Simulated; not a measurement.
## Single-point calculation of NaTaO$_{2}$

The run: single-point calculation of NaTaO$_{2}$ (R-3m, 4 atoms in the cell). Method and program: DFT LDA, spin-orbit coupling, plane waves, PAW.

The structure was built on a prototype by a generator; it need not be a known phase. It belongs to a series of runs on one base structure; here: spin-orbit coupling, direction held. Figures and captions count atoms from 1; the log counts them from 0 in places.

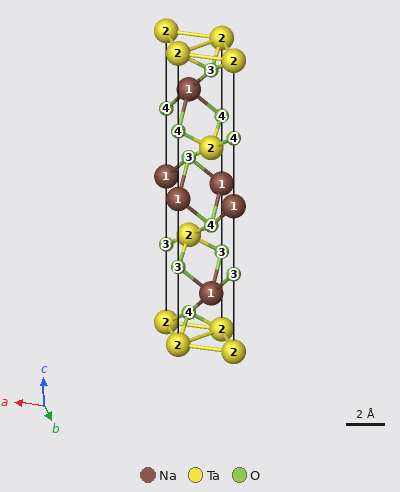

Fig. 1: The structure as given in the input (ball-and-stick view of the cell 3 times as large as that of the calculation, set on its symmetry axes, seen at an oblique angle; atoms are numbered from 1 in the order of the input). An atom can appear more than once, as a periodic image.

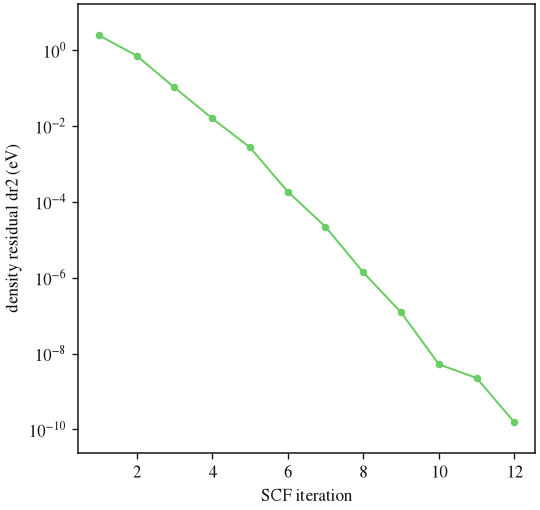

Fig. 2: Convergence of the self-consistent field: density residual dr2 against the SCF iteration. The residual falls at every step.

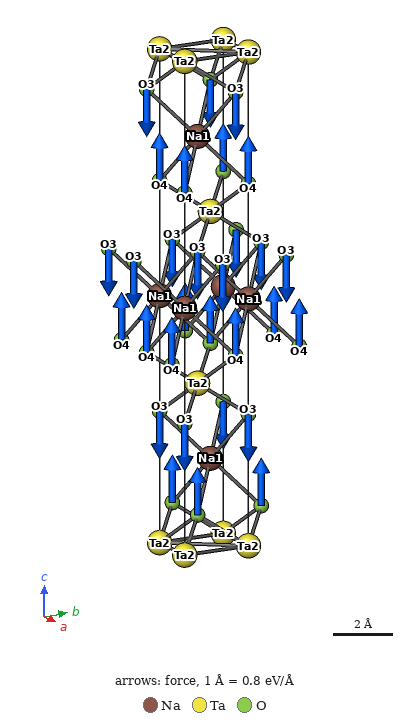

Fig. 3: Forces on the atoms as blue arrows (ball-and-stick view of the cell 3 times as large as that of the calculation, set on its symmetry axes, seen slightly off an axis; bonded neighbours outside the cell are drawn too; atoms are numbered from 1 in the order of the input). The largest act on O3, O4 (1.33 eV/Å). The geometry is not a stationary point of this energy.

The input and output of the run follow.

**Input file**
```yaml
crystal:
  lattice:
    - [1.55718355, 0.89904034, 5.65317052]
    - [-1.55718355, 0.89904034, 5.65317052]
    - [0.0, -1.79808069, 5.65317052]
  atoms:
    - { symbol: Na, position: [0.5, 0.5, 0.5] }
    - { symbol: Ta, position: [0.0, 0.0, 0.0], spin: 2.0, spin_axis: [0.0, 0.0, 1.0] }
    - { symbol: O, position: [0.2667, 0.2667, 0.2667] }
    - { symbol: O, position: [0.7333, 0.7333, 0.7333] }
basis:
  ecutwfc: 420
  ecutrho_ratio: 4
kpoints:
  mp_grid: { grid: [7, 7, 7] }
hamiltonian:
  xc: lda
scf:
  occupations: { method: gaussian, width: 0.05 }
  lower_state_search: "off"
  max_iter: 150
output:
  forces: true
  stress: true
  eigenvalues: true
  populations: true
  hubbard: { sites: [{ site: 1, l: d }] }
magnetization:
  noncollinear: true
  spin_orbit: true
  spin_locking: { lock_directions: true }
```

Launch command:
```bash
dft run input.yaml --threads 2 --pin off --max-ram 3072MiB --backend cpu --events-out ev --progress --plain --runs-dir out
```

**Log**
```
Warning: output.stress: scf.convergence.dr2_threshold = 1e-7 eV (the SCF's general default) is looser than the 4e-10 eV advised for a printed stress (1e-10 eV for each atom of the cell: 4). What an SCF threshold leaves in a stress goes as its square root, and in the free energy as the threshold itself, and one threshold admits the most on a small cell: of the crystals measured, under no hybrid functional and no lock of the moments, on runs that ended without the residual-converged pass, on stresses that held no estimate of that error, the worst erred by over 100 MPa in a component at 1e-7 eV an atom and by under 5 at 1e-10. Set scf.convergence.dr2_threshold to 4e-10 eV or tighter. The threshold is an SCF's pass mark: one that does not reach it within its budget of iterations ends unconverged, or closes short of it on a stop that the run arms, and scf.convergence.dr2_threshold's page says what that costs each kind of run
Warning: output.stress: the lock of the moments that magnetization.spin_locking holds to the close lets an SCF meet its threshold on dr2 anywhere within the lock's freeze window, and the stress can move with the moments there: no threshold on dr2 bounds that. The window is the square root of the freeze energy over magnetization.spin_locking.lambda. Set magnetization.spin_locking.freeze_energy_tol to 1e-7 of magnetization.spin_locking.lambda or tighter (1e-7 eV at magnetization.spin_locking.lambda's default), and hold the SCF's own gates tight with it: the threshold on dr2 and, on a non-collinear run, whose gate on the magnetisation can be let go, scf.convergence.magnetization_residual_energy_tol, under 2e-7 eV over the cell's volume in cubic angstroms (a run under these bars is not thereby shown to hold its stress)
basis.fft_grid_basis auto: the FFT boxes are laid along the combinations [[1, 0, -1], [0, 1, -1], [0, 0, 1]] of the cell's own vectors, 3.114, 3.114 and 5.932 Å long. The dense box has 24×24×40 points. Along the cell's own vectors, as sized, it would have 40×40×40, 2.78 times as many. Of the 6 symmetry operations that the crystal satisfies within crystal.symmetry.tolerance (time reversal apart; of a slab, those that keep its plane) the dense box along the cell's own vectors carries 6, and the one as laid loses 4 of those. basis.fft_grid_basis: typed keeps the cell's own vectors: state it where this run's energies or levels are differenced outside the engine with another run's, or held beside a run that keeps those vectors.
Engine: dft, aarch64-unknown-linux-gnu
Pseudopotentials: kind: paw_fr
Pseudopotential: Na, paw_fr, valence charge 9, recommended cutoff 420 eV (normal), Na.paw#standard-fr
Pseudopotential: Ta, paw_fr, valence charge 13, recommended cutoff 420 eV (normal), Ta.paw#standard-fr
Pseudopotential: O, paw_fr, valence charge 6, recommended cutoff 420 eV (normal), O.paw#standard-fr
Functional definition: SPW92
  exchange = slater_x
  correlation = pw_c
Crystal: 4 atoms, lattice volume = 47.486 Å³
Basis set: ecut = 420 eV, 937 PW (Γ), FFT grids on a1−a3, a2−a3, a3
Bands: 42, of which v1, the nominal top of the filled ones, is band 34 counted from 1 (33 counted from 0)
Symmetry: 6 space group operations + 6 with time reversal
Magnetic group: BNS 166.101 (UNI 1331), of the structure as read, at distance tolerance 3.6e-5 Å
k-points: 44 of 343 (time reversal used)
Projection manifold: j_resolved (fully-relativistic pseudo-atomic orbitals)
Non-local potential: Na, projectors of the file, l = 0: 3, l = 1: 4, l = 2: 2
Non-local potential: Ta, projectors of the file, l = 0: 3, l = 1: 4, l = 2: 4, l = 3: 2
Non-local potential: O, projectors of the file, l = 0: 2, l = 1: 4, l = 2: 2
PAW form: soft (Blöchl's): semilocal exchange-correlation on the pseudo side does not see the compensation charge
PAW frozen core: Na, regenerated for the run's functional, and the local potential with it (the file was generated under x = pbe(κ = 0.804, μ = 0.2195149727645171), c = pbe(β = 0.06672455060314922))
PAW frozen core: Ta, regenerated for the run's functional, and the local potential with it (the file was generated under x = pbe(κ = 0.804, μ = 0.2195149727645171), c = pbe(β = 0.06672455060314922))
PAW frozen core: O, regenerated for the run's functional, and the local potential with it (the file was generated under x = pbe(κ = 0.804, μ = 0.2195149727645171), c = pbe(β = 0.06672455060314922))
PAW one-centre angular grid: Na, 110 points (default); XC on 64 Gauss nodes
PAW one-centre angular grid: Ta, 590 points (default); XC on 64 Gauss nodes
PAW one-centre angular grid: O, 110 points (default); XC on 64 Gauss nodes
Initial density: superposition of atomic densities (chi_scale 0.1, normalization cell, long waves kept (reshape's long-wave potential 0.13 eV rms))
Starting moments: Σ|m| = 2 μB on 1 of 4 sites
Initial wavefunctions: pseudopotential atomic-orbital guess
Functional: x = slater, c = lda
SCF iter   1: F=-12282.822252 eV  HF=-12284.578978 eV  |F-HF|=1.76e0  |Δ(HF+E_count)|=         —  Δρ=9.62e-2  dr2=2.50e0  dr2_m=1.01e0  ethr=3.10e-3  |M|=5.05e-1 ∫|m|=5.73e-1 μB  |m|>n=0.0e0 m-floor=0.0e0 τ_xc=1.1e-19  β_m=0.30  ⟨swp⟩=7.0  Hψ=9144  notcnv=0  defer=3
preconditioner: auto → Kerker (q_TF=auto, 2.581 Å⁻¹)  [metal: Δε(μ)=0.015 eV  Ē_g=11.048 eV  σ=0.050 eV  W_gap=0.17  n_scr=16 (ndim 8)  ℏωp=22.9 eV  f_vac=0.000  D(μ)=1.70/eV (n_scr^D=16)]
spin=Noncollinear: Kerker preconditioning applied to the charge; magnetization (m_x, m_y, m_z) channels mix plain (no charge-response kernel on spin).
SCF iter   2: F=-12283.927498 eV  HF=-12284.251403 eV  |F-HF|=3.24e-1  |Δ(HF+E_count)|=   3.28e-1  Δρ=7.27e-2  dr2=7.23e-1  dr2_m=5.75e-1  ethr=3.10e-3  |M|=3.75e-1 ∫|m|=4.38e-1 μB  |m|>n=0.0e0 m-floor=0.0e0 τ_xc=1.5e-19  β_m=0.53  ⟨swp⟩=2.7  Hψ=3267  notcnv=0  defer=102
SCF iter   3: F=-12284.208650 eV  HF=-12284.258973 eV  |F-HF|=5.03e-2  |Δ(HF+E_count)|=   7.57e-3  Δρ=2.10e-2  dr2=1.05e-1  dr2_m=4.81e-2  ethr=2.13e-3  |M|=2.13e-1 ∫|m|=2.46e-1 μB  |m|>n=0.0e0 m-floor=0.0e0 τ_xc=1.2e-19  β_m=0.63  ⟨swp⟩=2.0  Hψ=3054  notcnv=0  defer=102
SCF iter   4: F=-12284.241601 eV  HF=-12284.249607 eV  |F-HF|=8.01e-3  |Δ(HF+E_count)|=   9.37e-3  Δρ=4.54e-3  dr2=1.61e-2  dr2_m=1.66e-3  ethr=3.09e-4  |M|=9.77e-2 ∫|m|=1.13e-1 μB  |m|>n=0.0e0 m-floor=0.0e0 τ_xc=4.2e-20  β_m=0.80  ⟨swp⟩=3.2  Hψ=3235  notcnv=0  defer=97
SCF iter   5: F=-12284.246280 eV  HF=-12284.247784 eV  |F-HF|=1.50e-3  |Δ(HF+E_count)|=   1.82e-3  Δρ=1.81e-3  dr2=2.76e-3  dr2_m=2.59e-4  ethr=4.73e-5  |M|=4.55e-2 ∫|m|=5.18e-2 μB  |m|>n=0.0e0 m-floor=0.0e0 τ_xc=1.0e-20  β_m=0.90  ⟨swp⟩=2.7  Hψ=2940  notcnv=0  defer=97
SCF iter   6: F=-12284.247433 eV  HF=-12284.247540 eV  |F-HF|=1.07e-4  |Δ(HF+E_count)|=   2.44e-4  Δρ=4.39e-4  dr2=1.88e-4  dr2_m=1.67e-5  ethr=8.11e-6  |M|=1.14e-2 ∫|m|=1.27e-2 μB  |m|>n=0.0e0 m-floor=0.0e0 τ_xc=6.7e-22  β_m=0.95  ⟨swp⟩=2.0  Hψ=2367  notcnv=0  defer=97
SCF iter   7: F=-12284.247532 eV  HF=-12284.247543 eV  |F-HF|=1.13e-5  |Δ(HF+E_count)|=   2.63e-6  Δρ=1.25e-4  dr2=2.22e-5  dr2_m=1.83e-6  ethr=5.54e-7  |M|=4.14e-3 ∫|m|=4.54e-3 μB  |m|>n=0.0e0 m-floor=0.0e0 τ_xc=8.0e-23  β_m=0.98  ⟨swp⟩=2.0  Hψ=2343  notcnv=0  defer=97
SCF iter   8: F=-12284.247543 eV  HF=-12284.247543 eV  |F-HF|=6.62e-8  |Δ(HF+E_count)|=   6.65e-8  Δρ=5.09e-5  dr2=1.39e-6  dr2_m=2.67e-8  ethr=6.52e-8  |M|=4.67e-4 ∫|m|=5.19e-4 μB  |m|>n=0.0e0 m-floor=0.0e0 τ_xc=8.1e-25  β_m=0.99  ⟨swp⟩=2.0  Hψ=2607  notcnv=0  defer=97
SCF iter   9: F=-12284.247543 eV  HF=-12284.247543 eV  |F-HF|=3.04e-8  |Δ(HF+E_count)|=   3.27e-7  Δρ=1.16e-5  dr2=1.23e-7  dr2_m=2.13e-9  ethr=4.09e-9  |M|=9.23e-5 ∫|m|=1.12e-4 μB  |m|>n=0.0e0 m-floor=0.0e0 τ_xc=1.9e-26  β_m=0.99  ⟨swp⟩=2.7  Hψ=3042  notcnv=0  defer=97
iter 10 did not close the SCF: its close was put off for a magnetic moment that had not settled (scf_convergence_deferred on its scf_iter line)
SCF iter  10: F=-12284.247543 eV  HF=-12284.247543 eV  |F-HF|=1.11e-9  |Δ(HF+E_count)|=   5.87e-9  Δρ=4.48e-6  dr2=5.23e-9  dr2_m=2.26e-9  ethr=2.94e-10  |M|=8.04e-6 ∫|m|=2.46e-5 μB  |m|>n=0.0e0 m-floor=0.0e0 τ_xc=3.3e-27  β_m=1.00  ⟨swp⟩=10.3  Hψ=7564  notcnv=0
iter 11 did not close the SCF: its close was put off for a magnetic moment that had not settled (scf_convergence_deferred on its scf_iter line)
SCF iter  11: F=-12284.247543 eV  HF=-12284.247543 eV  |F-HF|=1.65e-9  |Δ(HF+E_count)|=   1.04e-9  Δρ=2.11e-6  dr2=2.28e-9  dr2_m=1.91e-10  ethr=1.54e-11  |M|=2.20e-5 ∫|m|=2.36e-5 μB  |m|>n=0.0e0 m-floor=0.0e0 τ_xc=1.3e-27  β_m=0.92  ⟨swp⟩=2.0  Hψ=5410  notcnv=0
SCF iter  12: F=-12284.247543 eV  HF=-12284.247543 eV  |F-HF|=9.28e-11  |Δ(HF+E_count)|=  4.20e-10  Δρ=6.38e-7  dr2=1.54e-10  dr2_m=1.95e-11  ethr=6.72e-12  |M|=4.36e-6 ∫|m|=4.70e-6 μB  |m|>n=0.0e0 m-floor=0.0e0 τ_xc=1.8e-29  ⟨swp⟩=1.0  Hψ=4562  notcnv=0
WARN: the starting moments were not kept: the SCF closed with an absolute magnetisation of 4.6e-6 μB, where they sum to 2 μB in size (1 site). That is at most 0.1 of that sum. Measured as dr2_m measures the in/out step, that magnetisation stands 4.7e-12 eV from none, at or under the dr2_threshold of 1.0e-7 eV: it is no larger than a step whose dr2_m would equal this threshold. The system may hold no moment; this SCF shows only that its start led to no more than that. To try another start: raise the starting moments (crystal.atoms[].spin, magnetization.per_species, magnetization.initial_magnetization, or on a non-collinear deck that types none of these the spinor_matrix: blocks that start its atoms; where the total moment is fixed, keep their sum and leave initial_magnetization as it is; typed ones take the place of any that the run laid by itself, positive ones on a crystal's lanthanoids without a Hubbard term where scf.initial_density.shell_occupations: [] is typed) or, if the notice of its spin-set hold's release reads "site moments contracting" or "site moments show no strong build", lengthen the hold (scf.mixing.spin_hold: { on: { confirm: 4 } }). Each may lead to a state that holds a moment.
SCF 1 converged in 12 iterations: F = -12284.247543 eV  dr2 = 1.54e-10
  greatest PAW one-centre occupation: 1.000 electrons in one spin orbital (limit 2), on the Ta atom at site 1 (counted from 0), in its partial waves of l = 0
SCF converged after 12 iterations
Stability not checked: this state was not tested for a lower state beside it, because a magnetisation constraint still acts at the end of the SCF (magnetization_constraint; see scf.lower_state_search)
Magnetization: |M| = 0.0000 μB,  M = (-0.0000, -0.0000, +0.0000) μB
Absolute magnetization: 0.0000 μB (∫|m|, with the PAW one-centre terms)
  site 0: m = (-0.0000, +0.0000, -0.0000) μB, |m| = 0.0000 μB  (R = 1.02 Å)
  site 1: m = (-0.0000, -0.0000, +0.0000) μB, |m| = 0.0000 μB  (R = 0.88 Å)
  site 2: m = (-0.0000, -0.0000, +0.0000) μB, |m| = 0.0000 μB  (R = 0.88 Å)
  site 3: m = (+0.0000, -0.0000, +0.0000) μB, |m| = 0.0000 μB  (R = 0.88 Å)
--- Magnetisation constraints (ε_frz = 1.0e-4 eV) ---
  site  kind           target                            achieved (μB)             |Δ|max (μB)  g (eV/μB)                   λ_eff  esc  ok   flags
  1     per_site_axis  ê (+0.000, +0.000, +1.000) ≥0.00  (+0.000, -0.000, +0.000)  5.96e-16     (+0.0e0, -1.2e-15, +0.0e0)  1.000  0    yes
Free energy (F): -12284.247543 eV
Harris-Foulkes:  -12284.247543 eV  (|F-HF|=9.28e-11)
Internal energy: -12284.245407 eV  (E = F + TS)
E sigma→0 (E₀):  -12284.246475 eV
Entropy (-TS):   -0.002136 eV (-0.534 meV/atom)
Fermi energy:    13.411277 eV
--- Per-component energies (eV) ---
  E_band       = -332.195646
  E_kinetic    = 839.070980
  E_local      = -2471.986806  (includes V_loc(G=0)·N_el)
  E_nonlocal   = 233.497187
  E_hartree    = 870.115375
  E_xc         = -400.712164
  E_vxc        = -441.313354  (∫ρ·V_xc dr)
  E_paw        = -8706.600859  (= ΣΔE_a)
  E_vpaw       = -231.699617  (= ΣTr[D̂ρ^β])
  E_aug_tail   = 0.005071  (compensation charges beyond the density's cutoff)
  E_constr_dc  = 0.000000  (∫m·b dr)
  E_ewald      = -2648.238168
  E_core_change = 0.603976  (= ΣΔE_core)
  E_smearing   = -0.002136  (= −TS)
  E_closure    = -0.000000  (closes the sum)
  E_penalty    = 0.000000  (constraint; not in F)
  Σ components = -12284.247543   (vs F -12284.247543, Δ=0.00e0)
--- Forces (eV/Å), atoms counted from 1 ---
  atom   1  Na     0.00000000     0.00000000    -0.00000000
  atom   2  Ta     0.00000000     0.00000000     0.00000000
  atom   3  O      0.00000000     0.00000000    -1.32623815
  atom   4  O     -0.00000000    -0.00000000     1.32623815
  max |Σ_I F_I| component: 2.21e-24 eV/Å
--- Stress (GPa, compression-positive) ---
      -10.326204       0.000000       0.000000
        0.000000     -10.326204      -0.000000
        0.000000      -0.000000      -0.083537
  P = ⅓ Tr σ = -6.9120 GPa (-69.120 kbar)
--- Band table (eV; the first three rows and the last of 44) ---
  k-point 0: bands = ["-55.9364", "-55.9364", "-39.7956", "-39.7956", "-28.8593", "-28.8593", "-20.2339", "-20.2339", "-19.9748", "-19.9748", "-12.4069", "-12.4069", "-12.2377", "-12.2377", "-12.1916", "-12.1916", "-8.2308", "-8.2308", "-6.6139", "-6.6139", "4.1755", "4.1755", "5.5767", "5.5767", "5.6386", "5.6386", "7.7029", "7.7029", "8.1722", "8.1722", "8.2797", "8.2797", "12.7791", "12.7791", "13.2185", "13.2186", "13.2589", "13.2589", "14.1912", "14.1912", "17.5040", "17.5040"]
  k-point 1: bands = ["-55.9290", "-55.9290", "-39.7925", "-39.7925", "-28.8844", "-28.8844", "-20.2532", "-20.2532", "-20.0759", "-20.0759", "-12.4129", "-12.4129", "-12.2479", "-12.2479", "-12.2103", "-12.2103", "-7.9551", "-7.9551", "-6.7555", "-6.7555", "4.5330", "4.5330", "5.4182", "5.4182", "5.7838", "5.7838", "7.2232", "7.2232", "7.9246", "7.9246", "7.9970", "7.9970", "12.9664", "12.9664", "13.6124", "13.6124", "13.7368", "13.7368", "14.3226", "14.3226", "16.7197", "16.7198"]
  k-point 2: bands = ["-55.9124", "-55.9124", "-39.7857", "-39.7857", "-28.9418", "-28.9418", "-20.4329", "-20.4329", "-20.1466", "-20.1466", "-12.4431", "-12.4431", "-12.2764", "-12.2764", "-12.2260", "-12.2260", "-7.4680", "-7.4680", "-6.9308", "-6.9308", "4.8615", "4.8615", "5.6219", "5.6219", "5.9316", "5.9316", "6.0533", "6.0533", "7.6064", "7.6064", "7.9297", "7.9297", "12.4701", "12.4701", "14.5164", "14.5164", "14.8269", "14.8269", "14.9616", "14.9616", "17.4807", "17.4807"]
  k-point 43: bands = ["-55.9290", "-55.9290", "-39.7925", "-39.7925", "-28.8843", "-28.8843", "-20.2527", "-20.2527", "-20.0760", "-20.0759", "-12.4187", "-12.4187", "-12.2543", "-12.2543", "-12.2104", "-12.2104", "-7.8538", "-7.8538", "-6.8564", "-6.8564", "4.9767", "4.9767", "5.2127", "5.2127", "5.8000", "5.8000", "7.2671", "7.2671", "7.4308", "7.4308", "7.9293", "7.9293", "12.8827", "12.8827", "13.7000", "13.7000", "14.1598", "14.1598", "14.6636", "14.6636", "16.0240", "16.0240"]
--- Löwdin populations: 4 sites ---
  site symbol       q [e]
     0     Na      8.3001
     1     Ta     12.0517
     2      O      6.7485
     3      O      6.7485
  spilling = 0.004444 (of n_electrons = 34.000000)
--- Occupation matrices: 1 shell (Löwdin-built; ε = 2.00e-2, provisional) ---
  Ta1 d_5D: site group D3d (-3m)
  Ta1 d_5D spinor Tr n = 3.6234  λ = 0.269 0.269 0.271 0.271 0.356 0.356 0.454 0.454 0.463 0.463  [4× x2-y2 0.25 (Eg 0.96) E1/2g(0.50) | 2× z2 0.47 (T2g 0.98) E1/2g(1.00) | 4× z2 0.27 (T2g 0.98) E1/2g(0.50)]
  Tr n, λ and their labels are of the run-group-symmetrised matrices; stabiliser: 24 of 24 elements of G0×{1,Θ} (closed), max defect 3.8e-6 at τ = 4.2e-3
```

**Summary**

| quantity | value |
| --- | --- |
| outcome | converged |
| space group (tolerance 0.01 Å) | R-3m (166) |
| electrons treated | 34 |
| free energy | −12284.2475 eV |
| Fermi energy | 13.411 eV |
| gap on the k-point mesh | none (metallic) |
| net moment of the cell | 0.00 μB |
| integrated absolute moment | 0.00 μB |
| pressure | −6.91 GPa |
| largest force (length of the vector) | 1.326 eV/Å |
| hardware | 2 threads of Arm Neoverse N1, 16 GiB of memory available, shared host |
| wall time | 35 s (CPU time 69 s) |
| peak memory | 0.51 GiB |

**Notes**

Notes on the run: some starting moments were not kept; the SCF threshold is looser than advised for the printed stress.
